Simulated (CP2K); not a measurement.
**C7H14 (trans-1,2-dimethylcyclopentane) at RM1**

What is the energy change on altering one bond length of C7H14 (trans-1,2-dimethylcyclopentane) at RM1? 

Program for the calculation: CP2K 2026.2.

1 further run of the same task is left out (set aside as unsound or not needed).

## Step 1: The structure to begin with

The species is C7H14 (21 atoms), meant as a singlet with charge 0. SMILES: `CC1CCC[C@H]1C`. The coordinates come from a GFN2-xTB relaxation. This is one conformer, not always the lowest.

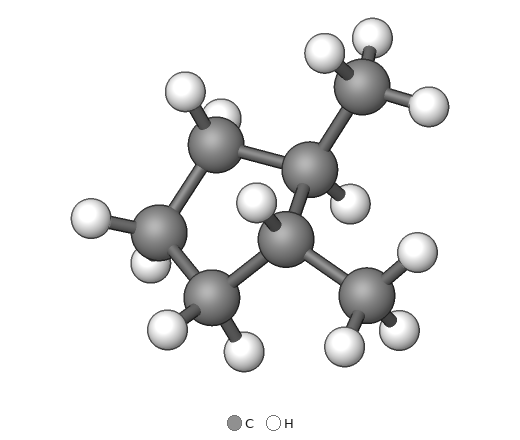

Viewed from a chosen angle; carbon grey, hydrogen white.

## Step 2: Energy and gradient at RM1

File run.inp:

```
&GLOBAL
   PROJECT_NAME run
   RUN_TYPE ENERGY_FORCE
   PRINT_LEVEL MEDIUM
&END GLOBAL

&FORCE_EVAL
   METHOD QS
   &DFT
      &QS
         METHOD RM1
         EPS_DEFAULT 1.0E-10
         &SE
            &COULOMB
               CUTOFF [angstrom] 50
               RC_RANGE [angstrom] 0
            &END COULOMB
            &EXCHANGE
               CUTOFF [angstrom] 50
               RC_RANGE [angstrom] 0
            &END EXCHANGE
         &END SE
      &END QS
      &POISSON
         PERIODIC NONE
         POISSON_SOLVER ANALYTIC
      &END POISSON
      &SCF
         SCF_GUESS ATOMIC
         EPS_SCF 1.0E-06
         MAX_SCF 30
         &OT
            MINIMIZER DIIS
            PRECONDITIONER FULL_ALL
         &END OT
         &OUTER_SCF
            EPS_SCF 1.0E-06
            MAX_SCF 10
         &END OUTER_SCF
      &END SCF
      &PRINT
         &MOMENTS
            PERIODIC F
            REFERENCE COM
            MAX_MOMENT 1
         &END MOMENTS
         &MO_CUBES
            NLUMO 3
            NHOMO -1
            WRITE_CUBE F
         &END MO_CUBES
         &HIRSHFELD OFF
         &END HIRSHFELD
      &END PRINT
   &END DFT
   &SUBSYS
      &CELL
         ABC 20.3 20.7 21.1
         PERIODIC NONE
      &END CELL
      &COORD
         C     11.426405     8.696715     9.658325
         C     10.242575     9.614835     9.924045
         C      9.831775    10.426665     8.691575
         C      9.071195    11.646995     9.234535
         C      9.370815    11.696315    10.742195
         C     10.512735    10.700625    10.973895
         C     10.564005    10.184805    12.404485
         H     11.192815     8.000485     8.855495
         H     11.676245     8.120895    10.546295
         H     12.300105     9.276395     9.366255
         H      9.391295     9.012515    10.259165
         H      9.228265     9.840505     7.999285
         H     10.730005    10.748395     8.161365
         H      9.401525    12.558805     8.737495
         H      7.999895    11.549085     9.059745
         H      9.633345    12.699515    11.076145
         H      8.496245    11.374915    11.310375
         H     11.466305    11.183435    10.734385
         H      9.643555     9.660005    12.653535
         H     10.686535    11.011905    13.100715
         H     11.398115     9.500225    12.539245
      &END COORD
   &END SUBSYS
   &PRINT
      &FORCES ON
      &END FORCES
   &END PRINT
&END FORCE_EVAL
```

Run with:

```
OMP_NUM_THREADS=1 cp2k.psmp -i run.inp -o run.out
```

The program printed:

```text
CP2K| version string:                                       CP2K version 2026.2
[...]
 GLOBAL| Method name                                                        CP2K
[...]
 GLOBAL| Run type                                                   ENERGY_FORCE
[...]
                             - Atoms:                                         21
[...]
                             - Spherical basis functions:                     42
[...]
 Number of electrons:                                                         42
[...]
     1 OT DIIS     0.15E+00    0.0     0.28644269       -28.9035785597 -2.89E+01
[...]
     8 OT DIIS     0.15E+00    0.0     0.00000028       -39.5958921329 -3.74E-10
  *** SCF run converged in     8 steps ***
  Core-core repulsion energy [eV]:                           4469.34087902551619
  Core Hamiltonian energy [eV]:                             -1626.92214005786832
  Two-electron integral energy [eV]:                        -7839.75551787765653
  Electronic energy [eV]:                                   -5546.79989899669636
  Total energy [eV]:                                        -1077.45901997118017
  Atomic reference energy [eV]:                              1076.02531607538208
  Heat of formation [kcal/mol]:                               -33.06199988533098
[...]
 SE_DIPOLE| Moment [Debye]         -0.03206199       0.03765396      -0.03070595
 SE_DIPOLE| Derivative [a.u.]       0.00000000       0.00000000       0.00000000
 *** WARNING in qs_scf_post_se.F:140 :: Printing of MO cube files not ***
 *** implemented for Semi-Empirical method.                           ***
 ENERGY| Total FORCE_EVAL ( QS ) energy [hartree]            -39.595892132917868
 FORCES| Atomic forces [hartree/bohr]
 FORCES|   Atom     x               y               z               |f|
 FORCES|      1 -9.76296609E-03  1.16219184E-02  1.98159529E-03   1.53072275E-02
 FORCES|      2  4.24393462E-03  2.88283396E-03  4.90220534E-04   5.15383632E-03
 FORCES|      3 -1.45236571E-03  3.56269300E-03  1.16902076E-02   1.23070346E-02
 FORCES|      4  9.88406134E-03 -1.08540929E-02  9.16175862E-03   1.73044451E-02
 FORCES|      5  4.72178394E-03 -7.91737878E-03 -8.72389851E-03   1.26919871E-02
 FORCES|      6 -3.57228769E-03 -3.78789169E-03  3.16307763E-04   5.21626431E-03
 FORCES|      7 -3.42035512E-03  3.72992379E-03 -1.44549600E-02   1.53152548E-02
 FORCES|      8  7.99262382E-04 -5.49542143E-03 -5.11112072E-03   7.54731952E-03
 FORCES|      9  3.61419104E-03 -4.84647488E-03  4.65023514E-03   7.62727884E-03
 FORCES|     10  8.12540076E-03  2.49056415E-04 -2.10987276E-03   8.39855521E-03
 FORCES|     11 -1.14385823E-02 -9.98033012E-03  3.86550487E-03   1.56649380E-02
 FORCES|     12 -3.67142423E-03 -5.01343958E-03 -8.00735482E-03   1.01356630E-02
 FORCES|     13  6.74164905E-03  2.34555864E-03 -9.75473143E-03   1.20874423E-02
[...]
```

Wall time 1.4 s (1 thread of Intel Xeon Platinum 8488C (Sapphire Rapids), shared host); peak memory 0.19 GiB.

## Step 3: The distorted shape

File qs.inp:

```
&GLOBAL
 PROJECT_NAME qs
 RUN_TYPE ENERGY_FORCE
 PRINT_LEVEL MEDIUM
&END GLOBAL

&FORCE_EVAL
 METHOD QUICKSTEP
 &DFT
  CHARGE 0
  MULTIPLICITY 1
  &QS
   METHOD RM1
   EPS_DEFAULT 1.0E-10
   &SE
    &COULOMB
     CUTOFF [angstrom] 50
     RC_RANGE [angstrom] 0
    &END COULOMB
    &EXCHANGE
     CUTOFF [angstrom] 50
     RC_RANGE [angstrom] 0
    &END EXCHANGE
   &END SE
  &END QS
  &POISSON
   PERIODIC NONE
   POISSON_SOLVER ANALYTIC
  &END POISSON
  # SCF settings
  &SCF
   SCF_GUESS ATOMIC
   EPS_SCF 1.0E-06
   MAX_SCF 30
   &OT ON
    MINIMIZER DIIS
    PRECONDITIONER FULL_ALL
   &END OT
   &OUTER_SCF
    EPS_SCF 1.0E-06
    MAX_SCF 10
   &END OUTER_SCF
  &END SCF
  &PRINT
   &MOMENTS
    PERIODIC F
    REFERENCE COM
    MAX_MOMENT 1
   &END MOMENTS
   &MO_CUBES
    NLUMO 3
    NHOMO -1
    WRITE_CUBE F
   &END MO_CUBES
   &HIRSHFELD OFF
   &END HIRSHFELD
  &END PRINT
 &END DFT
 # atoms, cell and kinds
 &SUBSYS
  # box in angstrom
  &CELL
   ABC [angstrom] 20.3 20.7 21.5
   PERIODIC NONE
  &END CELL
  &COORD
   C     11.426405     8.696715     9.649448
   C     10.242575     9.614835     9.915168
   C      9.831775    10.426665     8.682698
   C      9.071195    11.646995     9.225658
   C      9.370815    11.696315    10.733318
   C     10.512735    10.700625    10.965018
   C     10.564005    10.184805    12.395608
   H     11.192815     8.000485     8.846618
   H     11.676245     8.120895    10.537418
   H     12.300105     9.276395     9.357378
   H      9.391295     9.012515    10.250288
   H      9.228265     9.840505     7.990408
   H     10.730005    10.748395     8.152487
   H      9.401525    12.558805     8.728618
   H      7.999895    11.549085     9.050868
   H      9.633345    12.699515    11.067268
   H      8.496245    11.374915    11.301498
   H     11.466305    11.183435    10.725508
   H      9.643555     9.660005    12.644658
   H     10.760056    11.508185    13.509592
   H     11.398115     9.500225    12.530368
  &END COORD
 &END SUBSYS
 # extra output
 &PRINT
  &FORCES ON
  &END FORCES
 &END PRINT
&END FORCE_EVAL
```

Run with:

```
OMP_NUM_THREADS=1 cp2k.psmp -i qs.inp > qs.out 2>&1
```

The program printed:

```text
CP2K| version string:                                       CP2K version 2026.2
[...]
 GLOBAL| Method name                                                        CP2K
[...]
 GLOBAL| Run type                                                   ENERGY_FORCE
[...]
                             - Atoms:                                         21
[...]
                             - Spherical basis functions:                     42
[...]
 Number of electrons:                                                         42
[...]
     1 OT DIIS     0.15E+00    0.0     0.28795510       -28.9346371797 -2.89E+01
[...]
     8 OT DIIS     0.15E+00    0.0     0.00000042       -39.4850464548 -8.38E-10
  *** SCF run converged in     8 steps ***
  Core-core repulsion energy [eV]:                           4438.19198904550103
  Core Hamiltonian energy [eV]:                             -1621.35057341865854
  Two-electron integral energy [eV]:                        -7782.56834260202504
  Electronic energy [eV]:                                   -5512.63474471967129
  Total energy [eV]:                                        -1074.44275567417048
  Atomic reference energy [eV]:                              1076.02531607538208
  Heat of formation [kcal/mol]:                                36.49471272047601
[...]
 SE_DIPOLE| Moment [Debye]          0.00045290       0.21372836       0.19669883
 SE_DIPOLE| Derivative [a.u.]       0.00000000       0.00000000       0.00000000
 *** WARNING in qs_scf_post_se.F:140 :: Printing of MO cube files not ***
 *** implemented for Semi-Empirical method.                           ***
 ENERGY| Total FORCE_EVAL ( QS ) energy [hartree]            -39.485046454789924
 FORCES| Atomic forces [hartree/bohr]
 FORCES|   Atom     x               y               z               |f|
 FORCES|      1 -9.70537872E-03  1.16281375E-02  2.07370702E-03   1.52875184E-02
 FORCES|      2  4.01204027E-03  1.73431302E-03  1.24323401E-03   4.54422046E-03
 FORCES|      3 -1.42909820E-03  3.79776874E-03  1.18920104E-02   1.25652409E-02
 FORCES|      4  9.82620262E-03 -1.08251363E-02  9.11616004E-03   1.72291093E-02
 FORCES|      5  5.01930618E-03 -8.12488993E-03 -8.60859696E-03   1.28574964E-02
 FORCES|      6 -1.61192796E-03  3.31501654E-03  1.79971617E-02   1.83707778E-02
 FORCES|      7  6.50982665E-03  7.29382707E-02  3.84721719E-02   8.27192673E-02
 FORCES|      8  7.88041905E-04 -5.48472553E-03 -5.11985152E-03   7.54427622E-03
 FORCES|      9  3.64840441E-03 -4.88907593E-03  4.63372084E-03   7.66063228E-03
 FORCES|     10  8.13290920E-03  2.49579744E-04 -2.11403025E-03   8.40687969E-03
 FORCES|     11 -1.15369493E-02 -1.00482366E-02  3.81355454E-03   1.57674175E-02
 FORCES|     12 -3.65985608E-03 -5.07857650E-03 -7.97062594E-03   1.01349575E-02
 FORCES|     13  6.76158657E-03  2.33243340E-03 -9.74226145E-03   1.20859818E-02
[...]
```

It took 1.3 s on 1 thread of Intel Xeon Platinum 8488C (Sapphire Rapids), shared host; peak memory 0.19 GiB.

## Step 4: What came out

At RM1:

| quantity | value |
| --- | --- |
| first shape: total energy | -39.59589 Eh |
| first shape: dipole moment | 0.06 D |
| first shape: heat of formation at this unrelaxed shape | -33.1 kcal/mol |
| first shape: largest force on an atom | 0.890 eV/Å |
| distorted shape: total energy | -39.48505 Eh |
| distorted shape: dipole moment | 0.29 D |
| distorted shape: heat of formation at this unrelaxed shape | 36.5 kcal/mol |
| distorted shape: largest force on an atom | 6.110 eV/Å |
| energy change with the C7–H20 bond stretched from 1.088 to 1.741 Å | 3.016 eV |

**Reading.** One bond (distorted shape) is far stretched, which a spin-restricted single reference describes badly. With the C7–H20 bond stretched from 1.088 to 1.741 Å the energy rises by 3.02 eV (291 kJ/mol). The first shape isn't relaxed at this level, so the change isn't measured from a minimum. A restricted reference can't describe the breaking bond well at this length. The largest force (first shape) is 0.89 eV/Å: the shape isn't a stationary point for this species at this level.
